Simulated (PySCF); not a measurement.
# C7H12F+: runs on many settings

Which settings matter for C7H12F+ (`FC[C+]1CCCCC1`), and how do bad ones show?

Programs: PySCF 2.14.0, with density-fitted response routines of our own. Each step states its level of theory. These are calculated values for one molecule in the gas phase, unless marked as measured. Atoms count from 0, in the outputs and in this text.

## (1) Starting geometry

20 atoms, charge 1, multiplicity 1; geometry from: GFN2-xTB.

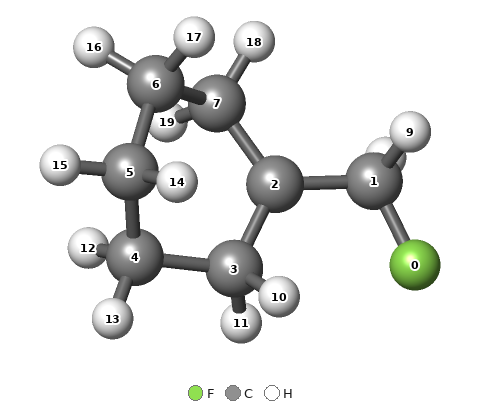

As it starts; fluorine green, carbon grey, hydrogen white, atoms numbered.

## (2) Nuclear shieldings: PBE0/pcSseg-1

What the job is given:

```
{"job": {"kind": "nmr", "xc": "PBE0", "basis": "pcSseg-1"}, "charge": 1, "multiplicity": 1}
F      2.571104    -1.825984     0.343363
C      2.346000    -0.512050     0.090307
C      0.933279    -0.241546    -0.200173
C     -0.041483    -1.303654    -0.110117
C     -1.474437    -0.826347    -0.266752
C     -1.679397     0.385660     0.645714
C     -0.775603     1.547174     0.236639
C      0.482033     1.083188    -0.560189
H      3.001080    -0.209513    -0.742371
H      2.672500     0.061165     0.975300
H      0.113766    -1.847080     0.835979
H      0.217446    -2.083954    -0.843954
H     -1.680516    -0.543366    -1.300977
H     -2.164063    -1.624849     0.001294
H     -1.460272     0.085157     1.671576
H     -2.721300     0.698127     0.609501
H     -1.317748     2.261246    -0.380554
H     -0.422859     2.077503     1.120804
H      1.268215     1.837187    -0.530351
H      0.127107     0.992615    -1.598075
```

Level: GIAO PBE0/pcSseg-1 NMR shielding, non-relativistic, gas phase.

Run with:

```console
> OMP_NUM_THREADS=1 python probes_run.py task.json out
```

This one command runs all jobs of the session in turn.

What it wrote:

```text
coarse grid: 16128 points
cycle   1  E = -372.9026686971  dE =  1.313e+00  |g| = 5.961e-01  |ddm| = 3.915e+00
cycle   2  E = -372.7946557778  dE =  1.080e-01  |g| = 9.580e-01  |ddm| = 1.412e+00
cycle   3  E = -372.9781461499  dE = -1.835e-01  |g| = 6.530e-02  |ddm| = 8.599e-01
cycle   4  E = -372.9788868229  dE = -7.407e-04  |g| = 3.340e-02  |ddm| = 8.060e-02
cycle   5  E = -372.9791574993  dE = -2.707e-04  |g| = 8.765e-03  |ddm| = 3.703e-02
cycle   6  E = -372.9791749066  dE = -1.741e-05  |g| = 1.041e-03  |ddm| = 9.658e-03
cycle   7  E = -372.9791751544  dE = -2.479e-07  |g| = 4.059e-04  |ddm| = 1.278e-03
final grid: 154528 points
cycle   8  E = -373.0357833319  dE = -6.456e-05  |g| = 9.083e-03  |ddm| = 4.274e-02
cycle   9  E = -373.0357749625  dE =  8.369e-06  |g| = 1.119e-02  |ddm| = 1.682e-02
cycle  10  E = -373.0358038378  dE = -2.888e-05  |g| = 1.176e-03  |ddm| = 9.788e-03
cycle  11  E = -373.0358040610  dE = -2.231e-07  |g| = 3.025e-04  |ddm| = 1.342e-03
cycle  12  E = -373.0358040749  dE = -1.396e-08  |g| = 8.935e-05  |ddm| = 2.807e-04
cycle  13  E = -373.0358040766  dE = -1.667e-09  |g| = 2.729e-05  |ddm| = 1.043e-04
cycle  14  E = -373.0358040768  dE = -1.771e-10  |g| = 3.913e-06  |ddm| = 2.942e-05
converged SCF energy = -373.0358040768

GIAO shielding tensors (ppm)
atom      isotropic    diamagn.    paramagn.     s11        s22        s33       span
  0 F      385.896     469.975     -84.079    338.595    404.324    414.767     76.172
  1 C       85.934     241.470    -155.536     64.020     76.703    117.079     53.059
  2 C     -167.617     268.042    -435.659   -349.816   -298.796    145.762    495.578
  3 C      122.137     251.744    -129.607     73.381    120.412    172.620     99.239
  4 C      156.697     250.635     -93.938    145.487    152.427    172.177     26.689
  5 C      160.602     249.566     -88.964    150.441    156.792    174.574     24.134
  6 C      151.104     248.425     -97.322    117.331    160.812    175.169     57.838
  7 C      130.054     251.524    -121.471     86.236    129.959    173.966     87.730
  8 H       24.804      25.567      -0.763     20.280     25.580     28.552      8.273
  9 H       24.976      26.331      -1.355     21.017     25.372     28.539      7.522
 10 H       26.960      29.642      -2.682     21.742     27.452     31.685      9.943
 11 H       26.996      28.322      -1.326     21.048     27.084     32.856     11.808
 12 H       29.715      31.104      -1.389     25.866     27.166     36.114     10.248
 13 H       28.763      29.020      -0.257     23.396     26.902     35.990     12.594
 14 H       30.500      31.004      -0.504     25.407     28.277     37.817     12.410
 15 H       28.958      28.612       0.345     23.792     26.896     36.184     12.392
 16 H       28.215      28.930      -0.715     23.375     27.208     34.063     10.689
 17 H       29.296      29.870      -0.574     23.612     27.456     36.821     13.209
 18 H       27.450      30.622      -3.172     23.395     26.888     32.067      8.672
 19 H       28.117      29.968      -1.851     23.735     25.672     34.945     11.209
```

Wall time 31 s (1 thread of Arm Neoverse V2, shared host); peak memory 0.87 GiB.

The references, computed at this level on geometries of the same kind, shield at (ppm): ¹H TMS 31.72, ¹³C TMS 186.9, ¹⁹F CFCl3 170.9. Their shielding less the atom's gives the shift. The references are single molecules in the gas phase, so shifts against H2O, NH3, PH3, H3PO4 or CFCl3 are not on the usual liquid scales and can be off by tens of ppm. Atoms listed in one row are averaged.

| atoms | environment | σ (ppm) | δ (ppm) |
| --- | --- | --- | --- |
| C2 | carbocation centre | -167.6 | 354.5 |
| C1 | sp3 CH2 bonded to F | 85.9 | 101.0 |
| C3, C7 | sp3 CH2 in a ring | 126.1 | 60.8 |
| C4, C6 | sp3 CH2 in a ring | 153.9 | 33.0 |
| C5 | sp3 CH2 in a ring | 160.6 | 26.3 |
| H8, H9 | hydrogen on an sp3 CH2 bonded to F | 24.89 | 6.83 |
| H10, H11, H18, H19 | hydrogen on an sp3 CH2 in a ring | 27.38 | 4.34 |
| H12, H13, H16, H17 | hydrogen on an sp3 CH2 in a ring | 29.00 | 2.72 |
| H14, H15 | hydrogen on an sp3 CH2 in a ring | 29.73 | 1.99 |
| F0 | fluorine on an sp3 carbon | 385.9 | -214.9 |

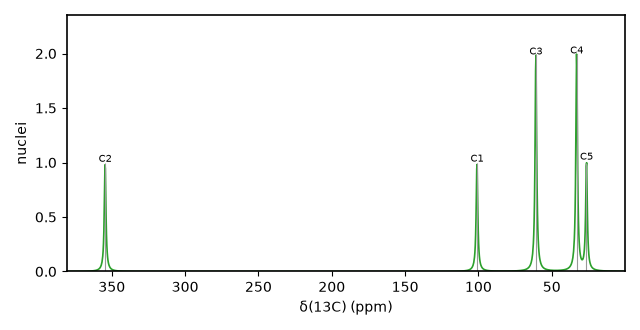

¹³C lines at the computed shifts, without couplings. Lines are broadened to a width of 1 ppm (Lorentzian).

The run also stored atomic charges by several schemes (e):

| atoms | Mulliken | IAO | Hirshfeld | ESP fit |
| --- | --- | --- | --- | --- |
| F0 | -0.28 | -0.28 | -0.06 | -0.20 |
| C1 | 0.29 | 0.02 | 0.07 | 0.06 |
| C2 | -0.30 | 0.31 | 0.21 | 0.32 |
| C3, C7 | -0.15 | -0.29 | -0.04 | -0.22 |
| C4, C6 | -0.21 | -0.26 | -0.04 | 0.02 |
| C5 | -0.23 | -0.27 | -0.06 | -0.15 |

Mulliken charges:

F0 -0.28; C1 0.29; C2 -0.30; C3 -0.15; C4 -0.22; C5 -0.23; C6 -0.20; C7 -0.15; H8 0.20; H9 0.20; H10 0.22; H11 0.24; H12 0.15; H13 0.18; H14 0.15; H15 0.17; H16 0.17; H17 0.17; H18 0.17; H19 0.23

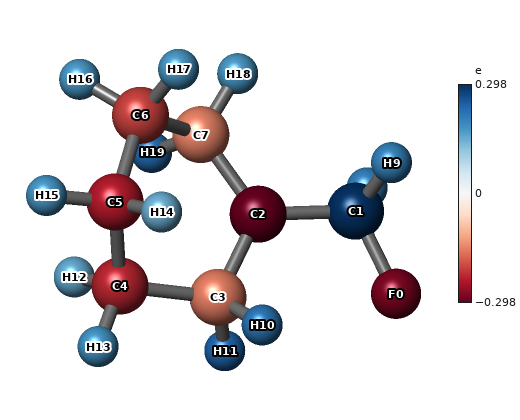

Mulliken charges, as colours on the atoms.

Mayer bond orders: F0–C1 0.94, C1–C2 1.07, C2–C3 1.12, C3–C4 1.05, C4–C5 1.03, C5–C6 1.03, C6–C7 0.97, C7–C2 1.13.

Ring of atoms C2, C3, C4, C5, C6, C7: NICS(0) -1.6, NICS(1) -3.8, NICS(1)zz -2.2 ppm (means of both faces; NICS(1) differs between them: -4.9 and -2.7).

The two faces differ (NICS(1)zz -5.0 and 0.6 ppm).

Orbitals, density, ELF and potential are computed afterwards from the orbital file.

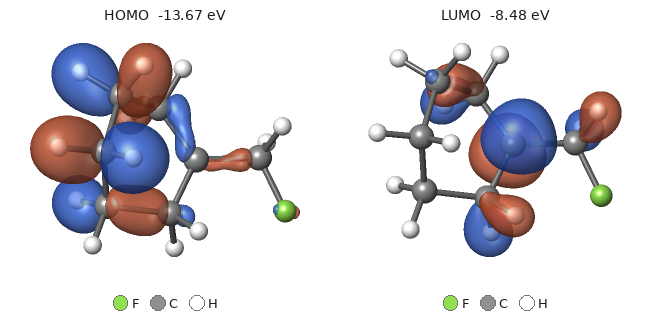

Frontier orbitals at PBE0/pcSseg-1; each surface holds 70 % of the orbital's density, blue and red mark the sign.

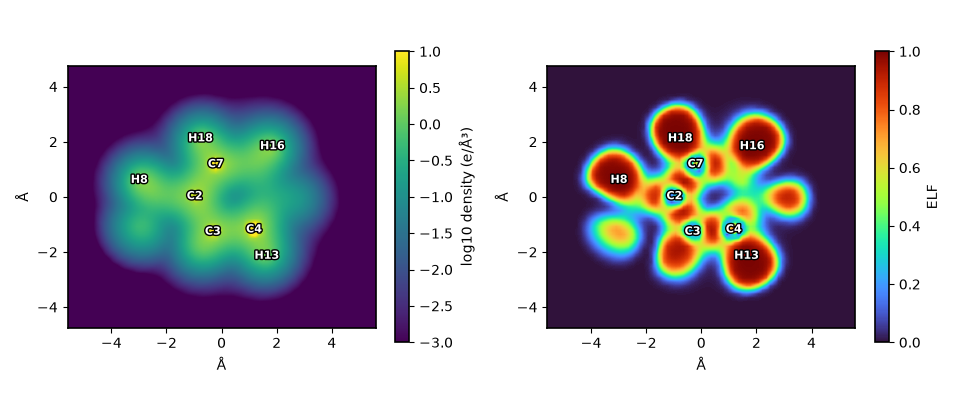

Density (left) and ELF (right) in a plane through or near 8 of the atoms.

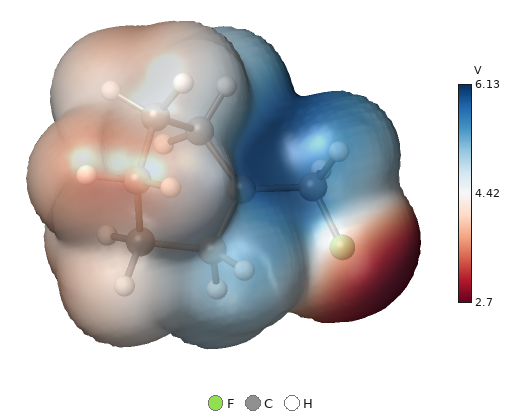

The potential that a unit positive charge feels on the 0.002 e/bohr³ surface, from 2.70 V near F0 to 6.13 V near C2.

## (3) Ultraviolet spectrum: PBE0/def2-SVPD

The job, as its differences from that of step 2:

```diff
@@ -1,2 +1,2 @@
-{"job": {"kind": "nmr", "xc": "PBE0", "basis": "pcSseg-1"}, "charge": 1, "multiplicity": 1}
+{"job": {"kind": "uv", "xc": "PBE0", "basis": "def2-SVPD", "nstates": 6, "ntriplets": 2}, "charge": 1, "multiplicity": 1}
 F      2.571104    -1.825984     0.343363
```

Level: TDDFT PBE0/def2-SVPD, vertical, gas phase, core orbitals frozen in the response.

What it wrote:

```text
coarse grid: 16128 points
cycle   1  E = -372.7048264513  dE =  1.237e+00  |g| = 5.650e-01  |ddm| = 9.278e+00
cycle   2  E = -372.6000576977  dE =  1.048e-01  |g| = 9.124e-01  |ddm| = 2.943e+00
cycle   3  E = -372.7768825382  dE = -1.768e-01  |g| = 6.363e-02  |ddm| = 1.453e+00
cycle   4  E = -372.7775933740  dE = -7.108e-04  |g| = 3.115e-02  |ddm| = 1.937e-01
cycle   5  E = -372.7778304261  dE = -2.371e-04  |g| = 8.908e-03  |ddm| = 9.002e-02
cycle   6  E = -372.7778496638  dE = -1.924e-05  |g| = 1.019e-03  |ddm| = 3.272e-02
cycle   7  E = -372.7778499140  dE = -2.502e-07  |g| = 3.965e-04  |ddm| = 4.174e-03
final grid: 154528 points
cycle   8  E = -372.8342279459  dE = -6.919e-05  |g| = 8.697e-03  |ddm| = 3.351e-01
cycle   9  E = -372.8342198851  dE =  8.061e-06  |g| = 1.076e-02  |ddm| = 5.089e-02
cycle  10  E = -372.8342466340  dE = -2.675e-05  |g| = 1.152e-03  |ddm| = 2.195e-02
cycle  11  E = -372.8342468733  dE = -2.393e-07  |g| = 3.008e-04  |ddm| = 2.913e-03
cycle  12  E = -372.8342468888  dE = -1.554e-08  |g| = 9.310e-05  |ddm| = 8.682e-04
cycle  13  E = -372.8342468907  dE = -1.886e-09  |g| = 2.866e-05  |ddm| = 3.284e-04
cycle  14  E = -372.8342468909  dE = -1.958e-10  |g| = 4.354e-06  |ddm| = 7.982e-05
converged SCF energy = -372.8342468909

Static polarisability (au): isotropic 77.217, principal 62.148 79.141 90.361

Singlet excitations
state   eV       nm        f      main configurations
  1   3.9261    315.8   0.00004   H->L 0.94
  2   4.1801    296.6   0.00112   H-1->L 0.97
  3   4.5343    273.4   0.06305   H-2->L 0.92
  4   5.4509    227.5   0.00488   H-5->L 0.85, H-3->L 0.11
  5   5.6082    221.1   0.04426   H-3->L 0.63, H-4->L 0.26
  6   5.6964    217.7   0.07460   H-4->L 0.66, H-3->L 0.23, H-5->L 0.09

Triplet excitations (Tamm-Dancoff, eV): 3.7350 3.9606
```

Wall time 46 s (1 thread of Arm Neoverse V2, shared host); peak memory 1.1 GiB.

Frontier orbitals and where they lie:

| orbital | eV | atoms |
| --- | --- | --- |
| HOMO−3 | -15.14 | F0 16 %, C4 13 %, C6 12 % |
| HOMO−2 | -14.07 | C5 25 %, C4 20 %, C7 8 % |
| HOMO−1 | -13.97 | C6 21 %, C4 20 %, C5 19 % |
| HOMO | -13.63 | C5 22 %, C6 15 %, H14 12 % |
| LUMO | -8.42 | C2 48 %, C3 9 %, C7 8 % |
| LUMO+1 | -3.69 | C1 15 %, C2 11 %, C7 10 % |
| LUMO+2 | -3.05 | C1 20 %, F0 15 %, H9 9 % |

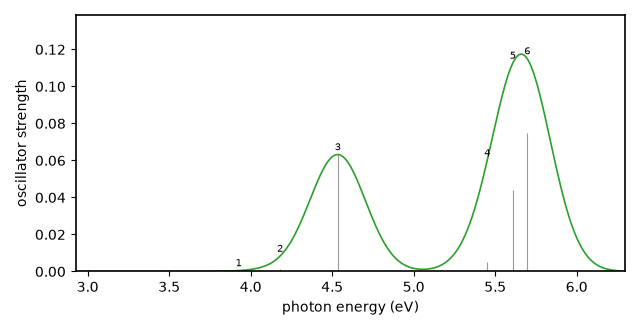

Absorption spectrum from the 6 singlet states computed; above the last one it falls off for lack of states. Lines are broadened to a width of 0.40 eV (Gaussian).

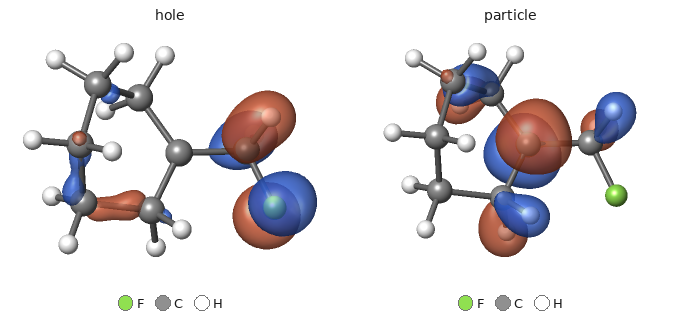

Leading natural transition orbitals of singlet state 6: the electron leaves the hole (left) for the particle orbital (right).

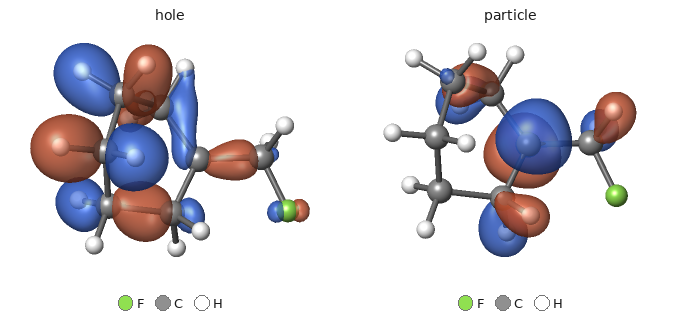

Leading natural transition orbitals of singlet state 1: the electron leaves the hole (left) for the particle orbital (right).

Further results of this job:

| property | computed |
| --- | --- |
| polarisability (Å³) | 11.44 |
| HOMO–LUMO gap (eV) | 5.21 |
| −ε(HOMO) (eV) | 13.63 |

## (4) NMR shieldings: wB97X-D/6-311G**

The job, as its differences from that of step 3:

```diff
@@ -1,2 +1,2 @@
-{"job": {"kind": "uv", "xc": "PBE0", "basis": "def2-SVPD", "nstates": 6, "ntriplets": 2}, "charge": 1, "multiplicity": 1}
+{"job": {"kind": "nmr", "xc": "wB97X-D", "basis": "6-311G**", "pop": true, "scf": {"conv": 1e-15, "max_cycle": 57}}, "charge": 1, "multiplicity": 1}
 F      2.571104    -1.825984     0.343363
```

Method: GIAO wB97X-D/6-311G** NMR shielding, non-relativistic, gas phase.

What it wrote:

```text
final grid: 154528 points
cycle   1  E = -373.3855949884  dE =  1.722e+00  |g| = 6.689e-01  |ddm| = 3.516e+00
cycle   2  E = -373.3764210331  dE =  9.174e-03  |g| = 7.967e-01  |ddm| = 1.254e+00
cycle   3  E = -373.4836880528  dE = -1.073e-01  |g| = 5.622e-02  |ddm| = 5.983e-01
cycle   4  E = -373.4841943844  dE = -5.063e-04  |g| = 2.729e-02  |ddm| = 7.393e-02
cycle   5  E = -373.4843476716  dE = -1.533e-04  |g| = 5.565e-03  |ddm| = 2.969e-02
cycle   6  E = -373.4843558186  dE = -8.147e-06  |g| = 1.759e-03  |ddm| = 6.527e-03
cycle   7  E = -373.4843568079  dE = -9.893e-07  |g| = 4.639e-04  |ddm| = 2.017e-03
cycle   8  E = -373.4843569621  dE = -1.542e-07  |g| = 1.535e-04  |ddm| = 8.084e-04
cycle   9  E = -373.4843569836  dE = -2.156e-08  |g| = 6.692e-05  |ddm| = 3.357e-04
cycle  10  E = -373.4843569862  dE = -2.538e-09  |g| = 1.534e-05  |ddm| = 1.102e-04
cycle  11  E = -373.4843569864  dE = -2.107e-10  |g| = 4.680e-06  |ddm| = 4.110e-05
cycle  12  E = -373.4843569864  dE = -2.171e-11  |g| = 1.975e-06  |ddm| = 9.312e-06
cycle  13  E = -373.4843569864  dE = -2.728e-12  |g| = 8.464e-07  |ddm| = 4.844e-06
cycle  14  E = -373.4843569864  dE = -2.274e-13  |g| = 5.283e-07  |ddm| = 1.660e-06
cycle  15  E = -373.4843569864  dE = -1.592e-12  |g| = 1.782e-07  |ddm| = 9.691e-07
cycle  16  E = -373.4843569864  dE =  7.958e-13  |g| = 5.433e-08  |ddm| = 3.917e-07
cycle  17  E = -373.4843569864  dE = -4.547e-13  |g| = 1.977e-08  |ddm| = 9.194e-08
cycle  18  E = -373.4843569864  dE = -1.478e-12  |g| = 9.770e-09  |ddm| = 2.137e-08
cycle  19  E = -373.4843569864  dE =  2.387e-12  |g| = 6.687e-09  |ddm| = 8.183e-09
cycle  20  E = -373.4843569864  dE = -1.819e-12  |g| = 5.919e-09  |ddm| = 9.292e-09
cycle  21  E = -373.4843569864  dE =  0.000e+00  |g| = 5.200e-09  |ddm| = 3.727e-09
converged SCF energy = -373.4843569864

GIAO shielding tensors (ppm)
atom      isotropic    diamagn.    paramagn.     s11        s22        s33       span
  0 F      397.263     467.285     -70.021    355.970    405.795    430.025     74.055
  1 C       92.050     241.935    -149.885     70.350     81.930    123.870     53.520
  2 C     -161.352     262.506    -423.857   -340.512   -290.883    147.341    487.853
  3 C      128.155     247.740    -119.585     81.927    128.684    173.853     91.927
  4 C      162.040     248.109     -86.069    151.970    159.001    175.149     23.179
  5 C      165.242     246.770     -81.528    156.553    161.949    177.224     20.672
  6 C      157.905     244.339     -86.434    126.944    168.696    178.074     51.130
  7 C      135.687     249.605    -113.918     92.874    138.059    176.129     83.255
  8 H       25.394      26.022      -0.629     20.995     26.093     29.093      8.098
  9 H       25.533      26.660      -1.128     21.679     25.887     29.032      7.353
 10 H       27.442      29.431      -1.990     22.242     27.984     32.098      9.856
 11 H       27.520      28.181      -0.660     21.629     27.763     33.170     11.541
 12 H       30.171      31.101      -0.930     26.388     27.769     36.357      9.969
 13 H       29.354      29.664      -0.311     24.146     27.594     36.321     12.175
 14 H       30.941      30.757       0.184     25.904     28.906     38.012     12.107
 15 H       29.509      29.222       0.286     24.462     27.648     36.416     11.954
 16 H       28.787      29.145      -0.358     24.014     27.854     34.494     10.479
 17 H       29.873      29.696       0.177     24.188     28.252     37.179     12.991
 18 H       27.974      30.699      -2.725     23.961     27.427     32.533      8.572
 19 H       28.516      30.185      -1.669     24.254     26.208     35.087     10.834
```

Run time: 50 s. Hardware: 1 thread of Arm Neoverse V2, shared host; peak memory 0.97 GiB.

Despite a needlessly tight threshold, the SCF converged in 21 cycles.

Key values: δ C2 351.9, C1 98.5, C3 58.6, C4 30.6, H8 6.76, H10 4.36 ppm (means over like atoms).

## (5) Excited states and response: PBE0/def2-SVPD

The job, as its differences from that of step 4:

```diff
@@ -1,2 +1,2 @@
-{"job": {"kind": "nmr", "xc": "wB97X-D", "basis": "6-311G**", "pop": true, "scf": {"conv": 1e-15, "max_cycle": 57}}, "charge": 1, "multiplicity": 1}
+{"job": {"kind": "uv", "xc": "PBE0", "basis": "def2-SVPD", "nstates": 3, "ntriplets": 0, "tda": false, "scf": {"guess": "random", "max_cycle": 81}}, "charge": 1, "multiplicity": 2}
 F      2.571104    -1.825984     0.343363
```

Level: PBE0/def2-SVPD.

What it wrote:

```text
RuntimeError: Electron number 62 and spin 1 are not consistent
Note mol.spin = 2S = Nalpha - Nbeta, not 2S+1
```

Hardware: 1 thread of Arm Neoverse V2, shared host.

Why it failed: Charge and multiplicity don't fit the number of electrons: an even count needs an odd multiplicity, and the reverse. Cure: mend the charge or the multiplicity.

(Continued in part 2 of 2.)
